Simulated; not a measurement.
# CH5NOSSi: nudged elastic band

CH5NOSSi, computed with RKS PBE0/6-31G.

It belongs to a series of runs on one base structure; here: band between the two ends. Figures and captions count atoms from 1; the log counts them from 0 in places.

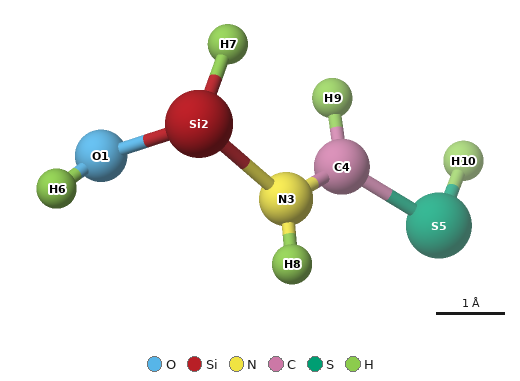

*The starting structure (ball-and-stick view, seen at a tilt; atoms are numbered from 1 in the order of the input).*

Input file:
```yaml
crystal:
  periodic: [false, false, false]
  atoms:
    - { symbol: O, position_ang: [-1.388432, -0.463045, 2.18509] }
    - { symbol: Si, position_ang: [0.338236, -0.580655, 1.77583] }
    - { symbol: "N", position_ang: [0.098069, -0.631686, -0.228659] }
    - { symbol: C, position_ang: [0.378548, 0.350098, -1.006779] }
    - { symbol: S, position_ang: [0.603395, 0.209553, -2.792968] }
    - { symbol: H, position_ang: [-1.758225, -1.213552, 2.675995] }
    - { symbol: H, position_ang: [0.621579, 0.943386, 1.606503] }
    - { symbol: H, position_ang: [-0.1045, -1.544994, -0.632447] }
    - { symbol: H, position_ang: [0.542733, 1.326155, -0.559609] }
    - { symbol: H, position_ang: [0.751696, 1.553741, -3.019955] }
basis:
  gaussian: { orbitals: "6-31G" }
hamiltonian:
  xc: pbe0
neb:
  order_check: false
  images: 5
  f_tol: 0.05
  max_iterations: 50
  final_atoms:
    - { symbol: O, position_ang: [-1.12744881, -1.09232682, 2.31803277] }
    - { symbol: Si, position_ang: [0.49802539, -0.66197136, 1.79364109] }
    - { symbol: "N", position_ang: [0.11528854, -0.63259176, -0.20103689] }
    - { symbol: C, position_ang: [0.36238176, 0.35015003, -0.99022063] }
    - { symbol: S, position_ang: [0.55609425, 0.2054486, -2.78052184] }
    - { symbol: H, position_ang: [-1.86868045, -0.46720978, 2.29421515] }
    - { symbol: H, position_ang: [0.42071558, 0.91871663, 1.73559365] }
    - { symbol: H, position_ang: [-0.07437523, -1.55359664, -0.59636661] }
    - { symbol: H, position_ang: [0.5217013, 1.33169018, -0.55329099] }
    - { symbol: H, position_ang: [0.67939667, 1.55069192, -3.0170447] }
  initial_path:
    images:
      - { positions_ang: [[-1.388432, -0.463045, 2.18509], [0.338236, -0.580655, 1.77583], [0.098069, -0.631686, -0.228659], [0.378548, 0.350098, -1.006779], [0.603395, 0.209553, -2.792968], [-1.758225, -1.213552, 2.675995], [0.621579, 0.943386, 1.606503], [-0.1045, -1.544994, -0.632447], [0.542733, 1.326155, -0.559609], [0.751696, 1.553741, -3.019955]] }
      - { positions_ang: [[-1.27697102, -0.29535962, 2.09250234], [0.30495575, -0.50472349, 1.52084301], [-0.04709513, -0.77199763, -0.26726024], [0.12351216, 0.24679733, -1.06626417], [0.74125523, 0.29854872, -2.55035058], [-1.6055336, -1.02163529, 2.64500447], [0.84554884, 0.86676161, 1.40456079], [0.06370133, -1.59690299, -0.6650176], [-0.0144633, 1.17307461, -0.6689328], [0.94818873, 1.55443775, -2.44208422]] }
      - { positions_ang: [[-1.16551003, -0.12767423, 1.99991468], [0.27167549, -0.42879197, 1.26585603], [-0.19225926, -0.91230927, -0.30586147], [-0.13152368, 0.14349666, -1.12574934], [0.87911546, 0.38754445, -2.30773316], [-1.45284219, -0.82971858, 2.61401393], [1.06951868, 0.79013722, 1.20261859], [0.23190266, -1.64881198, -0.69758821], [-0.57165961, 1.01999422, -0.7782566], [1.14468147, 1.55513449, -1.86421345]] }
      - { positions_ang: [[-1.05404905, 0.04001115, 1.90732702], [0.23839524, -0.35286046, 1.01086904], [-0.3374234, -1.0526209, -0.34446271], [-0.38655952, 0.04019598, -1.18523452], [1.0169757, 0.47654017, -2.06511574], [-1.30015079, -0.63780187, 2.5830234], [1.29348853, 0.71351283, 1.00067638], [0.40010399, -1.70072097, -0.73015881], [-1.12885591, 0.86691383, -0.8875804], [1.3411742, 1.55583124, -1.28634267]] }
      - { positions_ang: [[-1.07851563, -0.33743484, 2.04422894], [0.32493862, -0.45589743, 1.27179306], [-0.18651942, -0.91261119, -0.2966541], [-0.13691242, 0.143514, -1.12022989], [0.86334855, 0.38617632, -2.30358444], [-1.48966067, -0.58093784, 2.48675399], [1.00256421, 0.7819141, 1.2456488], [0.24194425, -1.65167953, -0.68556141], [-0.57867017, 1.02183928, -0.7761506], [1.12058169, 1.55411813, -1.86324335]] }
      - { positions_ang: [[-1.10298222, -0.71488083, 2.18113086], [0.411482, -0.55893439, 1.53271707], [-0.03561544, -0.77260147, -0.2488455], [0.11273467, 0.24683202, -1.05522526], [0.7097214, 0.29581246, -2.54205314], [-1.67917056, -0.52407381, 2.39048457], [0.71163989, 0.85031536, 1.49062122], [0.08378451, -1.60263808, -0.64096401], [-0.02848444, 1.17676473, -0.66472079], [0.89998918, 1.55240502, -2.44014402]] }
      - { positions_ang: [[-1.12744881, -1.09232682, 2.31803277], [0.49802539, -0.66197136, 1.79364109], [0.11528854, -0.63259176, -0.20103689], [0.36238176, 0.35015003, -0.99022063], [0.55609425, 0.2054486, -2.78052184], [-1.86868045, -0.46720978, 2.29421515], [0.42071558, 0.91871663, 1.73559365], [-0.07437523, -1.55359664, -0.59636661], [0.5217013, 1.33169018, -0.55329099], [0.67939667, 1.55069192, -3.0170447]] }
```

Hardware: 1 thread of Intel Xeon @ 2.70GHz, 189 GiB of memory available, shared host.

Launched with:
```bash
dft run input.yaml --threads 1 --pin off --max-ram 2048MiB --backend cpu --events-out ev --progress --plain --runs-dir out
```

The program's output:
```
Engine: dft, x86_64-unknown-linux-gnu
Functional definition: PBE0
  parameter a = 0.25
  parameter kappa = 0.804
  parameter beta = 0.06672455060314922
  exchange = (1 - a)*pbe_x(kappa = kappa, mu = beta*pi^2/3) + a*exact_x
  correlation = pbe_c(beta = beta)
842 factors; integrals over basis functions are off by at most 2.1e-4 eV
mean field evaluation 1: about -23344.1776 eV, gradient 6.0e1 eV
mean field evaluation 2: about -23251.7796 eV, gradient 1.6e2 eV
mean field evaluation 4: about -23350.9279 eV, gradient 1.2e1 eV
mean field evaluation 8: about -23351.3091 eV, gradient 1.5e-1 eV
mean field evaluation 16: about -23351.3676 eV, gradient 5.3e-5 eV
mean field -23351.36758919 eV, -858.1469307773 hartree, gradient 5.3e-5 eV, S^2 0.000000; 0 other end points of the search recorded, 0 dependent functions left out
the calculation of the forces begins
reference -23351.36761705 eV, -858.1469318012 hartree; 28, 28 occupied and 35, 35 virtual orbitals, 842 factors
842 factors; integrals over basis functions are off by at most 2.1e-4 eV
mean field evaluation 32: about -23351.3219 eV, gradient 2.4e-4 eV
mean field -23351.32190786 eV, -858.1452520193 hartree, gradient 5.2e-5 eV, S^2 0.000000; 0 other end points of the search recorded, 0 dependent functions left out
[... from here on the field's lines of each further geometry are left out, up to the last ...]
NEB iter   1: max|band force component| = 5.285e1 eV/Å  barrier→ = 8.8759 eV  barrier← = 8.8302 eV  Δτ_max = 0.1990 Å  (192 SCF iters)
NEB iter   2: max|band force component| = 6.222e0 eV/Å  barrier→ = 1.9326 eV  barrier← = 1.8869 eV  Δτ_max = 0.2000 Å  (162 SCF iters)
NEB iter   3: max|band force component| = 3.445e0 eV/Å  barrier→ = 1.0015 eV  barrier← = 0.9558 eV  Δτ_max = 0.1982 Å  (154 SCF iters)
NEB iter   4: max|band force component| = 1.407e0 eV/Å  barrier→ = 0.7721 eV  barrier← = 0.7265 eV  Δτ_max = 0.2000 Å  (159 SCF iters)
NEB iter   5: max|band force component| = 8.725e-1 eV/Å  barrier→ = 0.5479 eV  barrier← = 0.5022 eV  Δτ_max = 0.2000 Å  (162 SCF iters)
NEB iter   6: max|band force component| = 1.131e0 eV/Å  barrier→ = 0.4750 eV  barrier← = 0.4293 eV  Δτ_max = 0.1009 Å  (157 SCF iters)
NEB iter   7: max|band force component| = 1.063e0 eV/Å  barrier→ = 0.4245 eV  barrier← = 0.3788 eV  Δτ_max = 0.1005 Å  (155 SCF iters)
NEB iter   8: max|band force component| = 1.004e0 eV/Å  barrier→ = 0.4216 eV  barrier← = 0.3759 eV  Δτ_max = 0.1984 Å  (155 SCF iters)
NEB iter   9: max|band force component| = 1.524e0 eV/Å  barrier→ = 0.3617 eV  barrier← = 0.3160 eV  Δτ_max = 0.1994 Å  (158 SCF iters)
NEB iter  10: max|band force component| = 2.101e0 eV/Å  barrier→ = 0.3465 eV  barrier← = 0.3008 eV  Δτ_max = 0.2000 Å  (156 SCF iters)
NEB iter  11: max|band force component| = 2.348e0 eV/Å  barrier→ = 0.4739 eV  barrier← = 0.4283 eV  Δτ_max = 0.2000 Å  (160 SCF iters)
NEB iter  12: max|band force component| = 1.930e0 eV/Å  barrier→ = 0.3798 eV  barrier← = 0.3341 eV  Δτ_max = 0.2000 Å  (156 SCF iters)
NEB iter  13: max|band force component| = 1.053e0 eV/Å  barrier→ = 0.2133 eV  barrier← = 0.1676 eV  Δτ_max = 0.1731 Å  (155 SCF iters)
NEB iter  14: max|band force component| = 1.304e0 eV/Å  barrier→ = 0.2265 eV  barrier← = 0.1808 eV  Δτ_max = 0.1877 Å  (155 SCF iters)
NEB iter  15: max|band force component| = 1.313e0 eV/Å  barrier→ = 0.2470 eV  barrier← = 0.2013 eV  Δτ_max = 0.1996 Å  (156 SCF iters)
NEB iter  16: max|band force component| = 1.805e0 eV/Å  barrier→ = 0.2462 eV  barrier← = 0.2006 eV  Δτ_max = 0.1970 Å  (161 SCF iters)
NEB iter  17: max|band force component| = 1.663e0 eV/Å  barrier→ = 0.1937 eV  barrier← = 0.1481 eV  Δτ_max = 0.1977 Å  (158 SCF iters)
NEB iter  18: max|band force component| = 1.920e0 eV/Å  barrier→ = 0.2590 eV  barrier← = 0.2133 eV  Δτ_max = 0.1983 Å  (153 SCF iters)
NEB iter  19: max|band force component| = 1.063e0 eV/Å  barrier→ = 0.2281 eV  barrier← = 0.1824 eV  Δτ_max = 0.1938 Å  (154 SCF iters)
NEB iter  20: max|band force component| = 6.984e-1 eV/Å  barrier→ = 0.1849 eV  barrier← = 0.1392 eV  Δτ_max = 0.1998 Å  (155 SCF iters)
NEB iter  21: max|band force component| = 6.903e-1 eV/Å  barrier→ = 0.1709 eV  barrier← = 0.1252 eV  Δτ_max = 0.1246 Å  (150 SCF iters)
NEB iter  22: max|band force component| = 5.997e-1 eV/Å  barrier→ = 0.1451 eV  barrier← = 0.0995 eV  Δτ_max = 0.1429 Å  (154 SCF iters)
NEB iter  23: max|band force component| = 4.448e-1 eV/Å  barrier→ = 0.1195 eV  barrier← = 0.0738 eV  CI = image 3  Δτ_max = 0.1488 Å  (152 SCF iters)
NEB iter  24: max|band force component| = 2.478e-1 eV/Å  barrier→ = 0.0936 eV  barrier← = 0.0480 eV  CI = image 3  Δτ_max = 0.1899 Å  (151 SCF iters)
NEB iter  25: max|band force component| = 2.521e-1 eV/Å  barrier→ = 0.0755 eV  barrier← = 0.0298 eV  CI = image 3  Δτ_max = 0.0556 Å  (153 SCF iters)
NEB iter  26: max|band force component| = 1.964e-1 eV/Å  barrier→ = 0.0668 eV  barrier← = 0.0211 eV  CI = image 3  Δτ_max = 0.0552 Å  (157 SCF iters)
NEB iter  27: max|band force component| = 1.674e-1 eV/Å  barrier→ = 0.0628 eV  barrier← = 0.0172 eV  CI = image 3  Δτ_max = 0.0500 Å  (151 SCF iters)
NEB iter  28: max|band force component| = 1.138e-1 eV/Å  barrier→ = 0.0619 eV  barrier← = 0.0162 eV  CI = image 3  Δτ_max = 0.0501 Å  (146 SCF iters)
NEB iter  29: max|band force component| = 5.186e-2 eV/Å  barrier→ = 0.0611 eV  barrier← = 0.0155 eV  CI = image 3  Δτ_max = 0.0069 Å  (138 SCF iters)
the calculation of the forces begins
reference -23351.31265009 eV, -858.1449118028 hartree; 28, 28 occupied and 35, 35 virtual orbitals, 842 factors
842 factors; integrals over basis functions are off by at most 2.1e-4 eV
mean field evaluation 1216: about -23351.3066 eV, gradient 7.0e-3 eV
mean field -23351.30661862 eV, -858.1446901502 hartree, gradient 1.1e-5 eV, S^2 0.000000; 1 other end points of the search recorded, 0 dependent functions left out
the calculation of the forces begins
reference -23351.30664579 eV, -858.1446911487 hartree; 28, 28 occupied and 35, 35 virtual orbitals, 842 factors
NEB iter  30: max|band force component| = 3.236e-2 eV/Å  barrier→ = 0.0610 eV  barrier← = 0.0153 eV  CI = image 3  Δτ_max = 0.0000 Å  (269 SCF iters)
```

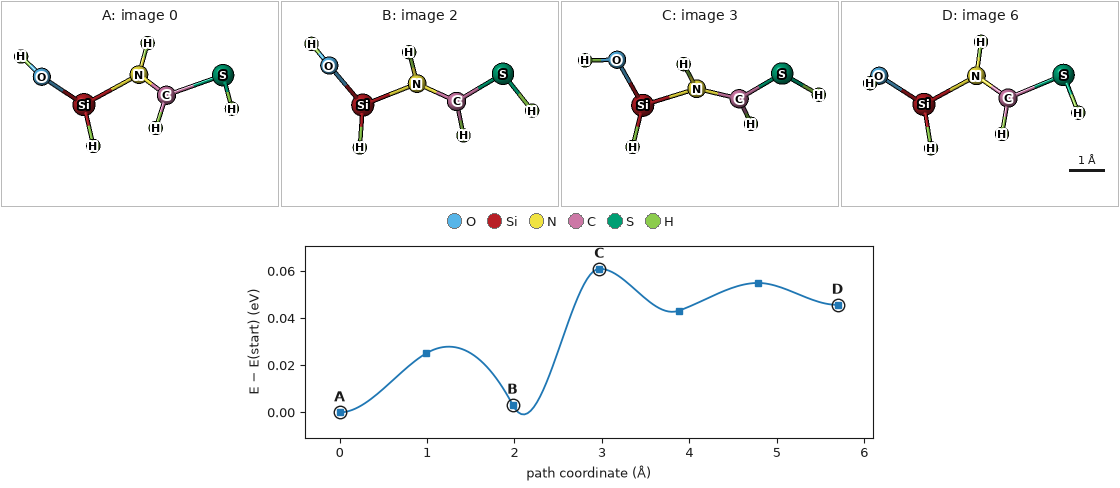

*Images of the last band (counted from 0; ball-and-stick, seen at a tilt) above the energy along the path; the line is a cubic interpolation that uses the forces.*

The highest image is number 3, 0.061 eV above the start and 0.015 eV above the end (the climbing image); the end lies 0.046 eV above the start. The path is 5.70 Å long. The band converged in 30 iterations.

```
WARN: NEB: the barrier is in doubt: the path turns back at the climbing image. Check it with more images (neb.images), a lower neb.f_tol or relaxed end points
Total energy: -23351.30664579 eV, -858.1446911487 hartree
Atom 0 at    -0.982893    -1.410133     1.758050 Å, force     0.015483     0.014725    -0.007147 eV/Å
Atom 1 at     0.389126    -0.240451     1.873083 Å, force     0.003920    -0.000096    -0.008695 eV/Å
Atom 2 at     0.014570    -0.073140    -0.071142 Å, force    -0.018535     0.000256     0.032479 eV/Å
Atom 3 at     0.636700     0.461059    -1.051265 Å, force     0.009871     0.002080    -0.023702 eV/Å
Atom 4 at     0.129763     0.310599    -2.774929 Å, force     0.009314     0.005576     0.014922 eV/Å
Atom 5 at    -1.612562    -1.531374     2.481940 Å, force    -0.015681    -0.009159     0.008858 eV/Å
Atom 6 at    -0.422867     1.086148     2.138033 Å, force     0.001733    -0.006549    -0.002780 eV/Å
Atom 7 at    -0.812848    -0.670118    -0.196384 Å, force    -0.006729    -0.008958    -0.006960 eV/Å
Atom 8 at     1.532038     1.042713    -0.857885 Å, force     0.003731     0.007493    -0.007005 eV/Å
Atom 9 at     1.212072     0.973697    -3.296502 Å, force    -0.003107    -0.005369     0.000031 eV/Å
Dipole moment:     0.097024     0.434329    -0.834418 e Å
this run last wrote the band of iteration 30 to [file]
```

The last band as extended XYZ (Å, eV, eV/Å):
```
10
Properties=species:S:1:pos:R:3:forces:R:3 image=0 energy=-23351.36759
O    -1.3884   -0.4630    2.1851    0.0041   0.0000   0.0001
Si    0.3382   -0.5807    1.7758   -0.0035   0.0008   0.0001
N     0.0981   -0.6317   -0.2287   -0.0031  -0.0052   0.0101
C     0.3785    0.3501   -1.0068    0.0052   0.0047  -0.0070
S     0.6034    0.2096   -2.7930    0.0002  -0.0004  -0.0032
H    -1.7582   -1.2136    2.6760   -0.0004  -0.0004   0.0003
H     0.6216    0.9434    1.6065    0.0000   0.0005   0.0005
H    -0.1045   -1.5450   -0.6324    0.0000   0.0021  -0.0039
H     0.5427    1.3262   -0.5596   -0.0027  -0.0015   0.0024
H     0.7517    1.5537   -3.0200    0.0000  -0.0007   0.0005
10
Properties=species:S:1:pos:R:3:forces:R:3 image=1 energy=-23351.34252
O    -1.3881   -0.7382    2.1435   -0.0006   0.0040   0.0022
Si    0.3385   -0.4519    1.8021    0.0025  -0.0025  -0.0015
N     0.0230   -0.4261   -0.1740   -0.0051  -0.0054  -0.0082
C     0.4777    0.4087   -1.0365    0.0056   0.0017   0.0096
S     0.4357    0.1535   -2.8215    0.0057  -0.0021  -0.0039
H    -1.5779   -1.5446    2.6484   -0.0054   0.0081   0.0007
H     0.3479    1.1033    1.7729    0.0065  -0.0040  -0.0024
H    -0.4798   -1.2516   -0.4998    0.0064  -0.0084  -0.0004
H     0.9587    1.3140   -0.6798   -0.0097   0.0032   0.0017
H     0.9474    1.3819   -3.1522   -0.0058   0.0056   0.0023
10
Properties=species:S:1:pos:R:3:forces:R:3 image=2 energy=-23351.36433
O    -1.3420   -0.9642    2.0168    0.0275  -0.0343  -0.0151
Si    0.3229   -0.3110    1.8654   -0.0007   0.0129  -0.0032
N     0.0012   -0.2400   -0.1129    0.0018   0.0180   0.0206
C     0.5902    0.4061   -1.0479    0.0164   0.0135  -0.0165
S     0.2355    0.2144   -2.8052   -0.0106   0.0066  -0.0084
H    -1.4085   -1.8085    2.4900   -0.0050   0.0135  -0.0046
H     0.0013    1.2076    1.9351   -0.0310  -0.0157   0.0143
H    -0.7648   -0.8832   -0.3262   -0.0201   0.0159   0.0291
H     1.3698    1.1147   -0.7880    0.0168  -0.0136  -0.0097
H     1.0775    1.2131   -3.2241    0.0049  -0.0169  -0.0064
10
Properties=species:S:1:pos:R:3:forces:R:3 image=3 energy=-23351.30662
O    -0.9829   -1.4101    1.7580    0.0155   0.0147  -0.0071
Si    0.3891   -0.2405    1.8731    0.0039  -0.0001  -0.0087
N     0.0146   -0.0731   -0.0711   -0.0185   0.0003   0.0325
C     0.6367    0.4611   -1.0513    0.0099   0.0021  -0.0237
S     0.1298    0.3106   -2.7749    0.0093   0.0056   0.0149
H    -1.6126   -1.5314    2.4819   -0.0157  -0.0092   0.0089
H    -0.4229    1.0861    2.1380    0.0017  -0.0065  -0.0028
H    -0.8128   -0.6701   -0.1964   -0.0067  -0.0090  -0.0070
H     1.5320    1.0427   -0.8579    0.0037   0.0075  -0.0070
H     1.2121    0.9737   -3.2965   -0.0031  -0.0054   0.0000
10
Properties=species:S:1:pos:R:3:forces:R:3 image=4 energy=-23351.32441
O    -0.9466   -1.4486    2.0183    0.0146   0.0044  -0.0105
Si    0.5194   -0.4463    1.8542   -0.0052  -0.0020   0.0024
N     0.0438   -0.2314   -0.1021   -0.0142  -0.0028   0.0003
C     0.5486    0.4596   -1.0546    0.0128   0.0082  -0.0113
S     0.1358    0.2526   -2.7994    0.0008   0.0029   0.0068
H    -1.7879   -1.0596    2.3037   -0.0067  -0.0039   0.0043
H    -0.0892    0.9716    2.1696   -0.0041  -0.0045  -0.0029
H    -0.6478   -0.9610   -0.2978   -0.0015   0.0029   0.0152
H     1.2906    1.2167   -0.8230    0.0054  -0.0012  -0.0029
H     1.0165    1.1955   -3.2659   -0.0019  -0.0040  -0.0014
10
Properties=species:S:1:pos:R:3:forces:R:3 image=5 energy=-23351.31262
O    -1.0156   -1.2922    2.1986   -0.0014   0.0028  -0.0009
Si    0.5261   -0.4948    1.8508    0.0031  -0.0009   0.0002
N     0.1072   -0.4338   -0.1310   -0.0020  -0.0017  -0.0103
C     0.4612    0.4106   -1.0290    0.0025   0.0040   0.0044
S     0.3615    0.1181   -2.8081   -0.0030  -0.0001  -0.0008
H    -1.8444   -0.7940    2.2747    0.0004  -0.0009  -0.0002
H     0.1298    1.0276    1.9587   -0.0012  -0.0004  -0.0004
H    -0.3181   -1.3190   -0.4131    0.0006  -0.0029   0.0062
H     0.8858    1.3597   -0.7178   -0.0010   0.0009   0.0020
H     0.7896    1.3667   -3.1807    0.0020  -0.0008  -0.0003
10
Properties=species:S:1:pos:R:3:forces:R:3 image=6 energy=-23351.32191
O    -1.1274   -1.0923    2.3180   -0.0037  -0.0002  -0.0001
Si    0.4980   -0.6620    1.7936    0.0052  -0.0021   0.0024
N     0.1153   -0.6326   -0.2010   -0.0020   0.0070  -0.0017
C     0.3624    0.3502   -0.9902   -0.0001  -0.0145  -0.0050
S     0.5561    0.2054   -2.7805   -0.0013   0.0021   0.0036
H    -1.8687   -0.4672    2.2942    0.0005  -0.0001   0.0001
H     0.4207    0.9187    1.7356   -0.0006   0.0030   0.0013
H    -0.0744   -1.5536   -0.5964    0.0013  -0.0002  -0.0017
H     0.5217    1.3317   -0.5533    0.0003   0.0045   0.0009
H     0.6794    1.5507   -3.0170    0.0005   0.0005   0.0003
```

Summary:

| quantity | value |
| --- | --- |
| outcome | converged |
| highest image above the start | 0.061 eV |
| highest image above the end | 0.015 eV |
| wall time | 12 min |
| peak memory | 0.16 GiB |

Notes:

Whether the highest image is a saddle point, and of what order, was not checked.
